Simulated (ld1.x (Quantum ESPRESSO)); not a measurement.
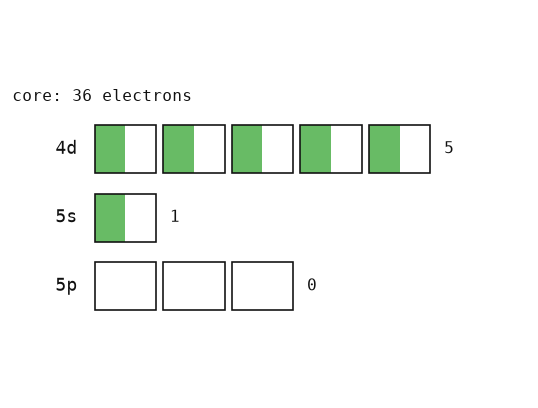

Fig. 1: The valence shells of the reference configuration: a box for each of the 2l + 1 orbitals, shaded by the share of the shell that is filled, with the electron count at the right.

# Mo: pseudopotential generation

System: molybdenum (Mo, Z = 42), core [Kr], reference valence 4d5 5s1 5p0, valence charge 6.
Method: PAW potential, PBE, scalar-relativistic, made with ld1.x (Quantum ESPRESSO) 7.5.

**Input**
```
 &input
   title='Mo', zed=42., rel=1, dft='PBE', iswitch=3,
   config='[Kr] 4d5 5s1 5p0',
   nld=3, rlderiv=4.55, eminld=-2.0, emaxld=5.0, deld=0.02
 /
 &inputp
   pseudotype=3, lpaw=.true., tm=.true., lloc=-1, rcloc=3.25,
   nlcc=.true., new_core_ps=.true.,
   which_augfun='PSQ', rmatch_augfun=1.70,
   file_pseudopw='Mo.UPF', file_wfcaegen='ae.wfc', file_wfcncgen='nc.wfc', file_beta='beta', file_chi='chi', file_wfcusgen='us.wfc'
 /
6
5S  1  0   1.00   0.00  2.25  3.10  0.0
5S  1  0   0.00   2.45  2.25  3.10  0.0
5P  2  1   0.00   0.00  3.55  4.20  0.0
5P  2  1   0.00   2.00  3.55  4.20  0.0
4D  3  2   5.00   0.00  2.05  2.70  0.0
4D  3  2   0.00   0.45  2.05  2.70  0.0
 &test
   configts(1)='4d5 5s1 5p0'
 /
```

Launched with:
```bash
ld1.x < Mo.in > Mo.out
```

**Log**
```
     Program LD1 v.7.5
     --------------------------- All-electron run ----------------------------

     Mo
     scalar relativistic calculation

     atomic number is 42.00
     dft =PBE   lsd =0 sic =0 latt =0  beta=0.20 tr2=1.0E-14
     Exchange-correlation= PBE
                           (   1   4   3   4   0   0   0)
     mesh =1229 r(mesh) = 100.71859 a.u. xmin = -7.00 dx = 0.01250
     1 Ry =  13.60569312 eV, c = 137.03599908

     n l     nl                  e(Ry)          e(Ha)          e(eV)
     1 0     1S 1( 2.00)     -1456.9408      -728.4704    -19822.6900
     2 0     2S 1( 2.00)      -205.7692      -102.8846     -2799.6323
     2 1     2P 1( 6.00)      -183.9502       -91.9751     -2502.7696
     3 0     3S 1( 2.00)       -35.0245       -17.5123      -476.5332
     3 1     3P 1( 6.00)       -27.8740       -13.9370      -379.2445
     4 0     4S 1( 2.00)        -4.7294        -2.3647       -64.3466
     4 1     4P 1( 6.00)        -2.8286        -1.4143       -38.4852
     3 2     3D 1(10.00)       -16.2417        -8.1208      -220.9794
     4 2     4D 1( 5.00)        -0.2758        -0.1379        -3.7528
     5 0     5S 1( 1.00)        -0.3003        -0.1502        -4.0863
     5 1     5P 1( 0.00)        -0.0767        -0.0383        -1.0434

     final scf error:  3.0E-18 reached in  30 iterations

     Etot =   -8097.243804 Ry,   -4048.621902 Ha, -110168.614337 eV

     Ekin =    8348.961097 Ry,    4174.480548 Ha,  113593.402581 eV
     Encl =  -19514.479581 Ry,   -9757.239791 Ha, -265508.020635 eV
     Eh   =    3315.195666 Ry,    1657.597833 Ha,   45105.534870 eV
     Exc  =    -246.920985 Ry,    -123.460493 Ha,   -3359.531153 eV

     normalization and overlap integrals

     s(1S/1S) =  1.000000  <r> =   0.0352  <r2> =    0.0017  r(max) =   0.0229
     s(2S/2S) =  1.000000  <r> =   0.1537  <r2> =    0.0279  r(max) =   0.1303
     s(2P/2P) =  1.000000  <r> =   0.1340  <r2> =    0.0219  r(max) =   0.1041
     s(3S/3S) =  1.000000  <r> =   0.4289  <r2> =    0.2107  r(max) =   0.3819
     s(3P/3P) =  1.000000  <r> =   0.4306  <r2> =    0.2158  r(max) =   0.3771
     s(4S/4S) =  1.000000  <r> =   1.1075  <r2> =    1.3914  r(max) =   0.9874
     s(4P/4P) =  1.000000  <r> =   1.2378  <r2> =    1.7597  r(max) =   1.0777
     s(3D/3D) =  1.000000  <r> =   0.4153  <r2> =    0.2074  r(max) =   0.3246
     s(4D/4D) =  1.000000  <r> =   1.9997  <r2> =    5.0758  r(max) =   1.3838
     s(5S/5S) =  1.000000  <r> =   3.5954  <r2> =   14.9208  r(max) =   2.9295
     s(5P/5P) =  1.000000  <r> =   5.3883  <r2> =   34.4647  r(max) =   4.1055

     ------------------------ End of All-electron run ------------------------

     --------------------- Generating PAW atomic setup --------------------

      Generating local potential from pseudized AE potential:
      Matching radius rcloc =   3.2500

      Local pseudo, rcloc= 3.278 Estimated cut-off energy=     2.28 Ry

      Computing core charge for nlcc:

       r > 1.44 : true rho core
      Core charge pseudized with two Bessel functions
      Integrated core pseudo-charge :  11.99
      Wfc-us  5S rcutus= 3.118  Estimated cut-off energy=     4.65 Ry
      Wfc-us  5S rcutus= 3.118  Estimated cut-off energy=    10.68 Ry
      Wfc-us  5P rcutus= 4.209  Estimated cut-off energy=     4.24 Ry
      Wfc-us  5P rcutus= 4.209  Estimated cut-off energy=     4.24 Ry
      Wfc-us  4D rcutus= 2.684  Estimated cut-off energy=    16.19 Ry
      Wfc-us  4D rcutus= 2.684  Estimated cut-off energy=    27.12 Ry

     Required augmentation: PSQ   radius:    1.700000

     Q pseudized with Bessel functions
     Expected ecutrho=     145.7181 due to l1=  2   l2=  2

 %%%%%%%%%%%%%%%%%%%%%%%%%%%%%%%%%%%%%%%%%%%%%%%%%%%%%%%%%%%%%%%%%%%%%%%%%%%%%%
     Error in routine new_paw_hamiltonian (1):
     negative rho
 %%%%%%%%%%%%%%%%%%%%%%%%%%%%%%%%%%%%%%%%%%%%%%%%%%%%%%%%%%%%%%%%%%%%%%%%%%%%%%

     stopping ...
```

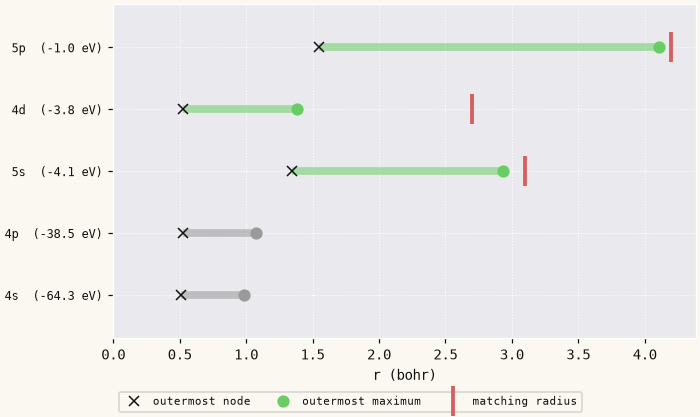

Fig. 2: Outer shells of the all-electron reference atom: each bar runs from the outermost node (or the nucleus) to the outermost maximum of u(r); the tick is the radius chosen for the pseudo-wave. Shells without a tick have no pseudo-wave of their own. Levels, nodes and maxima are from ld1.x, scalar-relativistic.

- Radii against the shells: 5s: 3.10 bohr, outside the maximum; 4d: 2.70 bohr, outside the maximum; 5p: 4.20 bohr, outside the maximum.

**What the run reported**

```tsv
quantity	value
outcome	ended with an error
hardware	1 CPU thread, shared host
```

**What went wrong**

The generator stopped with the message “new_paw_hamiltonian: negative rho”. In words: the spherical valence density built from the smooth waves and the augmentation charge turned negative at some radius.

Timing: the calculation behind this lasted 0.18 s of wall time on one thread (processor not recorded).
